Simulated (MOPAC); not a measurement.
# Single-point calculation of AlNH$_{2}$ClF

System: AlNH$_{2}$ClF, SMILES [NH2][Al]([F])[Cl].
Method: PM7-, closed shell, COSMO solvent water (MOPAC 23.2.5).

The geometry comes from this level: PBE0-D4/def2-TZVP.

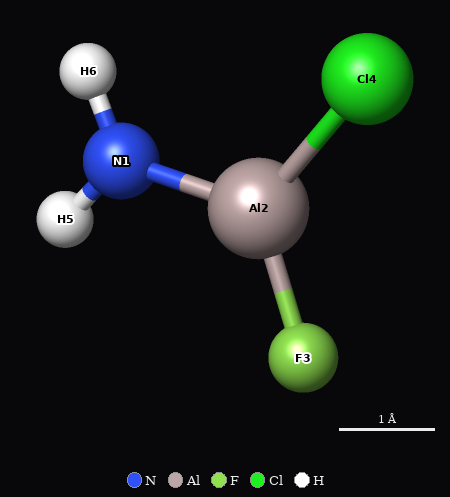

The input geometry (ball-and-stick view, seen at a tilt; atoms are numbered from 1 in the order of the input). Sticks mark near contacts. Bond lengths as drawn: Al–Cl 2.08 Å, Al–F 1.64 Å, Al–N 1.75 Å and H–N 1.01 Å.

The input (mopac_ase.py):
```python
from ase.calculators.mopac import MOPAC
from ase.io import read

mol = read("mol.xyz")
calc = MOPAC(label="job", method="PM7-", task="1SCF GRADIENTS EPS=78.4 SHIFT=1 PL ITRY=50 PULAY MULLIK PRECISE THREADS=1 AUX(PRECISION=6)")
mol.calc = calc
epot = mol.get_potential_energy()
print("E =", round(epot, 6), "eV")
print("forces (eV/A):")
for sym, f in zip(mol.get_chemical_symbols(), mol.get_forces()):
    print(f"{sym:2s} {f[0]:10.5f} {f[1]:10.5f} {f[2]:10.5f}")
print("dipole (e A):", mol.get_dipole_moment().round(4))
homo, lumo = calc.get_homo_lumo_levels()
print(f"HOMO {homo:.3f} eV, LUMO {lumo:.3f} eV, gap {lumo - homo:.3f} eV")
```

File mol.xyz:
```
6

N     -0.112300     0.982600    -0.025800
Al     0.152500    -0.739100     0.092300
F      1.041800    -1.345500     1.331100
Cl    -0.641100    -2.049400    -1.313600
H      0.246300     1.661500     0.624800
H     -0.645100     1.426000    -0.754900
```

Machine: 1 thread of Intel Xeon @ 2.50GHz (Skylake/Cascade Lake), 64 GiB of memory available, shared host.

Launch command:
```bash
export ASE_MOPAC_COMMAND="mopac PREFIX.mop > /dev/null 2>&1"
python mopac_ase.py
```

What the program printed:
```
E = -7.514873 eV
forces (eV/A):
N     0.53086   -3.57375    0.22242
Al   -0.47482    2.82175   -0.25056
F    -0.35749   -0.00557   -0.52963
Cl    0.37007    0.40564    0.61219
H     0.05401    0.18490    0.10373
H    -0.12264    0.16703   -0.15815
dipole (e A): [-0.1083  0.9027 -0.0148]
HOMO -11.225 eV, LUMO 1.425 eV, gap 12.650 eV
```

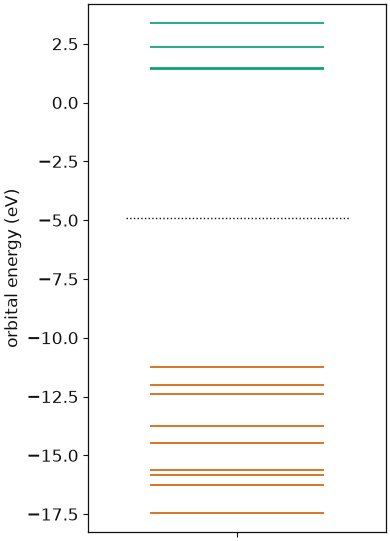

Orbital energies near the frontier; the dotted line parts filled from empty levels, and levels within 0.02 eV of each other stand side by side. Highest filled −11.23 eV, lowest empty 1.42 eV, 12.65 eV apart.

Results in brief:

| quantity | value |
| --- | --- |
| outcome | converged |
| total energy | −37.349693 hartree |
| dispersion energy | 0.000000 hartree |
| heat of formation | −173.30 kcal/mol |
| basis functions | 28 |
| largest force | 3.620 eV/Å |
| HOMO | −11.22 eV |
| LUMO | 1.43 eV |
| dipole moment | 4.37 D |
| wall time | 0.76 s |
| peak memory | 0.11 GiB |

Remarks:

Settings chosen away from the usual ones: converger; itry; shift. MOPAC's energies along a path are heats of formation.
